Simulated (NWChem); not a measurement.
**GeH₂: single-point calculation**

The run: single-point calculation of GeH₂. Method and program: SVWN5/cc-pVDZ, RKS (NWChem 7.3.0).

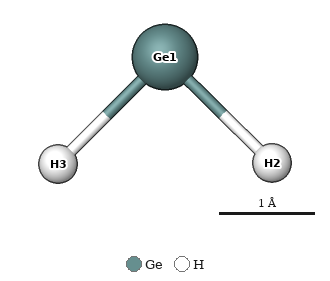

The structure as given in the input (ball-and-stick view, seen on its broad side; atoms are numbered from 1 in the order of the input). Sticks mark near contacts. Bond lengths as drawn: Ge–H 1.59 Å.

### The input
```
start test
memory 2200 mb
charge 0
geometry units angstrom noautosym nocenter noautoz
  Ge    2.583620    1.757910    1.979320
  H     3.839960    2.299930    2.798080
  H     3.540060    1.267620    0.801590
end
basis spherical bse
  * library cc-pVDZ
end
dft
  xc slater vwn_5
  grid fine
  convergence energy 1e-08
  maxiter 100
  mulliken
  noprint "final vectors analysis"
end
task dft energy
```

Run as:
```bash
nwchem test.nw > test.out
```

### What the program printed
```
Northwest Computational Chemistry Package (NWChem) 7.3.0
             --------------------------------------------------------

           Job information
           ---------------

    nwchem branch   = 7.3.0
    use scalapack   = T
    input           = test.nw
    prefix          = test.
    data base       = ./test.db
    status          = startup
    nproc           =        1

           Memory information
           ------------------

    heap     =     72089596 doubles =      550.0 Mbytes
    stack    =     72089601 doubles =      550.0 Mbytes
    global   =    144179200 doubles =     1100.0 Mbytes (distinct from heap & stack)
    total    =    288358397 doubles =     2200.0 Mbytes
    verify   = yes
    hardfail = no

           Directory information
           ---------------------

  0 permanent = .
  0 scratch   = .

                                NWChem Input Module
                                -------------------

 Scaling coordinates for geometry "geometry" by  1.889725989
 (inverse scale =  0.529177249)

                             Geometry "geometry" -> ""
                             -------------------------

 Output coordinates in angstroms (scale by  1.889725989 to convert to a.u.)

  No.       Tag          Charge          X              Y              Z
 ---- ---------------- ---------- -------------- -------------- --------------
    1 Ge                  32.0000     2.58362000     1.75791000     1.97932000
    2 H                    1.0000     3.83996000     2.29993000     2.79808000
    3 H                    1.0000     3.54006000     1.26762000     0.80159000

      Atomic Mass
      -----------

      Ge                73.921900
      H                  1.007825

 Effective nuclear repulsion energy (a.u.)      21.4737005742

            Nuclear Dipole moment (a.u.)
            ----------------------------
        X                 Y               Z
 ---------------- ---------------- ----------------
   170.1808990659   113.0446747533   126.4943081482

            XYZ format geometry
            -------------------
     3
 geometry
 Ge                    2.58362000     1.75791000     1.97932000
 H                     3.83996000     2.29993000     2.79808000
 H                     3.54006000     1.26762000     0.80159000

 ==============================================================================
                                internuclear distances
 ------------------------------------------------------------------------------
       center one      |      center two      | atomic units |  angstroms
 ------------------------------------------------------------------------------
    2 H                |   1 Ge               |     3.01324  |     1.59454
    3 H                |   1 Ge               |     3.01304  |     1.59443
 ------------------------------------------------------------------------------
                         number of included internuclear distances:          2
 ==============================================================================

 ==============================================================================
                                 internuclear angles
 ------------------------------------------------------------------------------
        center 1       |       center 2       |       center 3       |  degrees
 ------------------------------------------------------------------------------
    2 H                |   1 Ge               |   3 H                |    90.64
 ------------------------------------------------------------------------------
                            number of included internuclear angles:          1
 ==============================================================================

 Summary of "ao basis" -> "" (spherical)
 ------------------------------------------------------------------------------
       Tag                 Description            Shells   Functions and Types
 ---------------- ------------------------------  ------  ---------------------
 *                          cc-pVDZ                   on all atoms

                                 NWChem DFT Module
                                 -----------------

                      Basis "ao basis" -> "ao basis" (spherical)
                      -----
  [basis functions not shown]

 Summary of "ao basis" -> "ao basis" (spherical)
 ------------------------------------------------------------------------------
       Tag                 Description            Shells   Functions and Types
 ---------------- ------------------------------  ------  ---------------------
 Ge                         cc-pVDZ                 11       27   5s4p2d
 H                          cc-pVDZ                  3        5   2s1p

 Summary of "ao basis" -> "ao basis" (spherical)
 ------------------------------------------------------------------------------
       Tag                 Description            Shells   Functions and Types
 ---------------- ------------------------------  ------  ---------------------
 Ge                         cc-pVDZ                 11       27   5s4p2d
 H                          cc-pVDZ                  3        5   2s1p

  Caching 1-el integrals
  itol2e modified to match energy
  convergence criterion.
  tol_rho modified to match energy
  convergence criterion.

            General Information
            -------------------
          SCF calculation type: DFT
          Wavefunction type:  closed shell.
          No. of atoms     :     3
          No. of electrons :    34
           Alpha electrons :    17
            Beta electrons :    17
          Charge           :     0
          Spin multiplicity:     1
          Use of symmetry is: off; symmetry adaption is: off
          Maximum number of iterations: 100
          AO basis - number of functions:    37
                     number of shells:    17
          Convergence on energy requested:  1.00D-08
          Convergence on density requested:  1.00D-05
          Convergence on gradient requested:  5.00D-04

              XC Information
              --------------
                        Slater Exchange Functional  1.000 local
                      VWN V Correlation Functional  1.000 local

             Grid Information
             ----------------
          Grid used for XC integration:  fine
          Radial quadrature: Mura-Knowles
          Angular quadrature: Lebedev.
          Tag              B.-S. Rad. Rad. Pts. Rad. Cut. Ang. Pts.
          ---              ---------- --------- --------- ---------
          Ge                  1.25      140           8.0       974
          H                   0.35       60           8.0       590
          Grid pruning is: on
          Number of quadrature shells:   260
          Spatial weights used:  Erf1

          Convergence Information
          -----------------------
          Convergence aids based upon iterative change in
          total energy or number of iterations.
          Levelshifting, if invoked, occurs when the
          HOMO/LUMO gap drops below (HL_TOL):  1.00D-02
          DIIS, if invoked, will attempt to extrapolate
          using up to (NFOCK): 10 stored Fock matrices.

                    Damping( 0%)  Levelshifting(0.5)       DIIS
                  --------------- ------------------- ---------------
          dE  on:    start            ASAP                start
          dE off:    2 iters        100 iters           100 iters

      Screening Tolerance Information
      -------------------------------
          Density screening/tol_rho:  1.00D-11
          AO Gaussian exp screening on grid/accAOfunc:  18
          CD Gaussian exp screening on grid/accCDfunc:  20
          XC Gaussian exp screening on grid/accXCfunc:  20
          Schwarz screening/accCoul:  1.00D-09

      Superposition of Atomic Density Guess
      -------------------------------------

 Sum of atomic energies:       -2076.27578698

      Non-variational initial energy
      ------------------------------

 Total energy =   -2076.240620
 1-e energy   =   -2937.565112
 2-e energy   =     839.850792
 HOMO         =      -0.235531
 LUMO         =      -0.085526

   Time after variat. SCF:      1.5

     ---------------------------------------------
      Total Density - Mulliken Population Analysis
     ---------------------------------------------

    Atom       Charge   Shell Charges
 -----------   ------   -------------------------------------------------------
    1 Ge  32    31.65   2.00  2.00  2.01  1.00  0.84  6.00  6.00  0.88  0.87  9.95  0.09
    2 H    1     1.18   0.70  0.46  0.01
    3 H    1     1.18   0.70  0.46  0.01
   Time prior to 1st pass:      1.5

 Grid_pts file          = ./test.gridpts.0
 Record size in doubles =  12289        No. of grid_pts per rec  =   3070
 Max. records in memory =     92        Max. recs in file   = *********

           Memory utilization after 1st SCF pass:
           Heap Space remaining (MW):       37.40            37401292
          Stack Space remaining (MW):       72.09            72089252

   convergence    iter        energy       DeltaE   RMS-Dens  Diis-err    time
 ---------------- ----- ----------------- --------- --------- ---------  ------
 d= 0,ls=0.0,diis     1  -2074.9086018094 -2.10D+03  1.75D-02  1.91D-01     2.6
 d= 0,ls=0.0,diis     2  -2074.9243948391 -1.58D-02  9.74D-03  2.99D-02     3.7
 d= 0,ls=0.0,diis     3  -2074.9299606735 -5.57D-03  3.61D-03  9.09D-03     4.8
 d= 0,ls=0.0,diis     4  -2074.9320776138 -2.12D-03  2.00D-04  8.81D-05     5.9
 d= 0,ls=0.0,diis     5  -2074.9320890841 -1.15D-05  1.61D-05  9.30D-08     7.0
 d= 0,ls=0.0,diis     6  -2074.9320891082 -2.41D-08  2.08D-06  4.27D-09     8.1
 d= 0,ls=0.0,diis     7  -2074.9320891090 -8.41D-10  3.83D-07  1.43D-10     9.2

         Total DFT energy =    -2074.932089109020
      One electron energy =    -2937.091748028072
           Coulomb energy =      917.140113978330
    Exchange-Corr. energy =      -76.454155633519
 Nuclear repulsion energy =       21.473700574242

 Numeric. integr. density =       33.999999784338

     Total iterative time =      7.8s

     ---------------------------------------------
      Total Density - Mulliken Population Analysis
     ---------------------------------------------

    Atom       Charge   Shell Charges
 -----------   ------   -------------------------------------------------------
    1 Ge  32    31.92   2.00  2.00  2.02  1.16  0.71  6.00  6.01  1.14  0.84  9.89  0.16
    2 H    1     1.04   0.66  0.37  0.01
    3 H    1     1.04   0.66  0.37  0.01

     -------------------------------------------
      Total Density - Lowdin Population Analysis
     -------------------------------------------

    Atom       Charge   Shell Charges
 -----------   ------   -------------------------------------------------------
    1 Ge  32    31.89   2.00  1.99  1.84  1.07  0.75  6.00  5.93  1.13  1.08  9.75  0.34
    2 H    1     1.06   0.58  0.44  0.03
    3 H    1     1.06   0.58  0.44  0.03

 center of mass
 --------------
 x =   4.93783036 y =   3.32326560 z =   3.73136948

 moments of inertia (a.u.)
 ------------------
           9.320855126603          -0.757624484465           0.313995789003
          -0.757624484465          16.137553977486          -3.676242553060
           0.313995789003          -3.676242553060          10.661407046201

     Multipole analysis of the density
     ---------------------------------

     L   x y z        total         alpha         beta         nuclear
     -   - - -        -----         -----         ----         -------
     0   0 0 0     -0.000000    -17.000000    -17.000000     34.000000

     1   1 0 0      0.013513    -85.083693    -85.083693    170.180899
     1   0 1 0      0.000284    -56.522196    -56.522196    113.044675
     1   0 0 1     -0.002257    -63.248282    -63.248282    126.494308

     2   2 0 0    -16.029774   -438.114357   -438.114357    860.198940
     2   1 1 0     -0.231339   -283.400659   -283.400659    566.569979
     2   1 0 1      0.339296   -316.269745   -316.269745    632.878786
     2   0 2 0    -12.706695   -195.234903   -195.234903    377.763112
     2   0 1 1     -1.212042   -212.717287   -212.717287    424.222532
     2   0 0 2    -14.559388   -246.252538   -246.252538    477.945689

 Task  times  cpu:        9.2s     wall:        9.2s
 Total times  cpu:        9.2s     wall:        9.2s
```

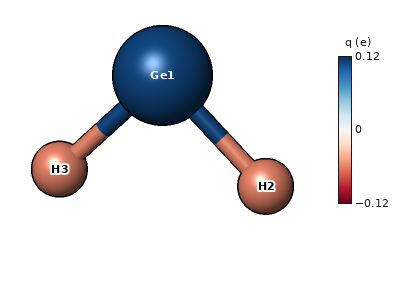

Löwdin charges, as the colour of each atom (ball-and-stick view, seen at a tilt; atoms are numbered from 1 in the order of the input). By element: Ge +0.11 and H −0.06 e.

### Key numbers

```json
{"quantity": "outcome", "value": "converged"}
{"quantity": "total energy", "value": "−2074.932089 hartree"}
{"quantity": "basis functions", "value": "37"}
{"quantity": "dipole moment", "value": "0.03 D"}
{"quantity": "hardware", "value": "1 thread of Intel Xeon (Granite Rapids), 16 GiB of memory available, shared host"}
{"quantity": "wall time", "value": "9.9 s"}
{"quantity": "peak memory", "value": "0.1 GiB"}
```
